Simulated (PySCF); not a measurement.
C$_{4}$H$_{3}$F$_{2}$O$_{2}$ (doublet)

Input file:

```
{"job": {"kind": "epr", "basis": "pcH-1"}, "charge": 0, "multiplicity": 2}
O      2.322213     0.370071    -0.385656
C      1.036754     0.187908    -0.115995
C      0.176046     0.876868     0.728433
F      0.531541     1.922079     1.473307
C     -1.070651     0.287138     0.682831
C     -0.970880    -0.795696    -0.328130
F     -1.713659    -0.508486    -1.472025
O      0.377736    -0.856554    -0.706799
H      2.605503    -0.268290    -1.054711
H     -1.969699     0.580777     1.176127
H     -1.319478    -1.793145    -0.023346
```

Launched as:

```sh
OMP_NUM_THREADS=1 python probes_run.py task.json out
```

Geometry: GFN2-xTB.

All numbers below come from UKS B3LYP, pcH-1 on C F H O, non-relativistic, mean-field spin-orbit, GIAO (PySCF).

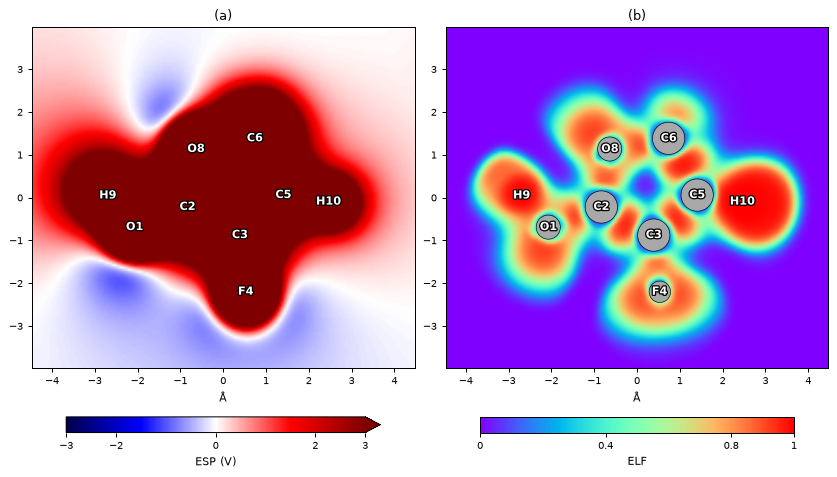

Figure 1. (a) electrostatic potential; (b) ELF on the plane of atoms C2, C3 and F4. Grey discs cover the atomic cores in the ELF map.

What does the map show?

The section cuts through O, C, F and H sites.
C–O (1.33 Å): the ELF peaks at about 0.90 between the atoms (a polar covalent bond).
C–F (1.33 Å): the ELF peaks at about 0.85 between the atoms: a polar covalent bond.
C–C (1.38 Å): the ELF peaks at about 0.95 between the atoms; localised, covalent bonding.
O–H (0.97 Å): the ELF climbs to about 1 towards the hydrogen, as it does in any bond to H (a covalent bond by its length).
C–O (1.37 Å): the ELF peaks at about 0.90 between the atoms: a shared but strongly polarised pair.
The ELF also peaks beside F4, O1 and O8, away from the bonds: non-bonding electrons, paired or unpaired.
In this plane, outside the dense part of the molecule, the potential is most negative (−1.0 V) near O1.

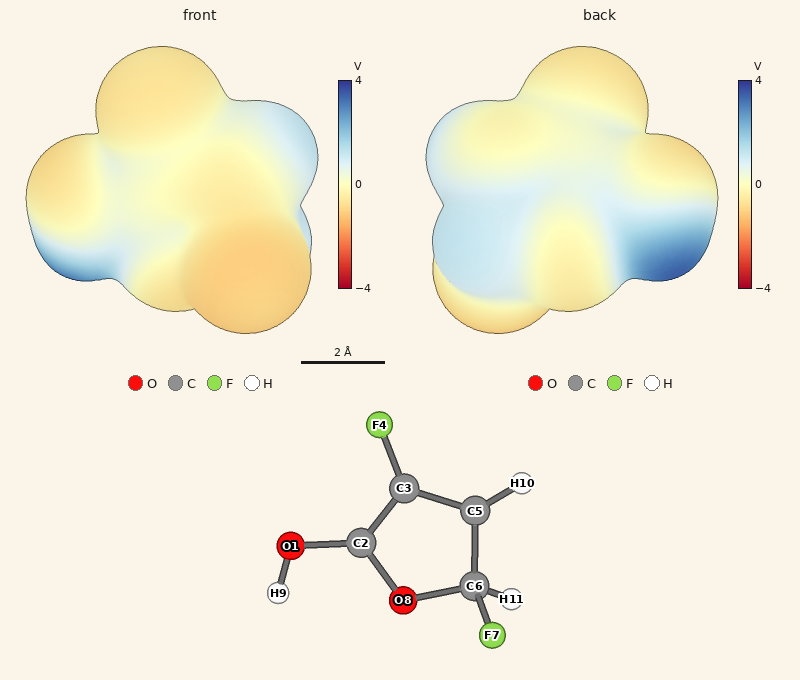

Figure 2. The electrostatic potential painted on the density surface at 0.002 e/bohr³, seen from the front and from behind; the colour scale runs from red (negative) to blue (positive). The bare structure is drawn below in the same view.

Describe the electrostatic potential map.

The most negative region (about −1.1 V, or −25 kcal/mol for a unit charge) lies over F7, the most positive (about +3.3 V, or +76 kcal/mol for a unit charge) over H9.

The PySCF run behind this (11 atoms in its input) took 29 s on one thread of Intel Xeon 6975P-C, with a peak memory of 0.89 GiB. The host was shared with other jobs, which can slow a run.
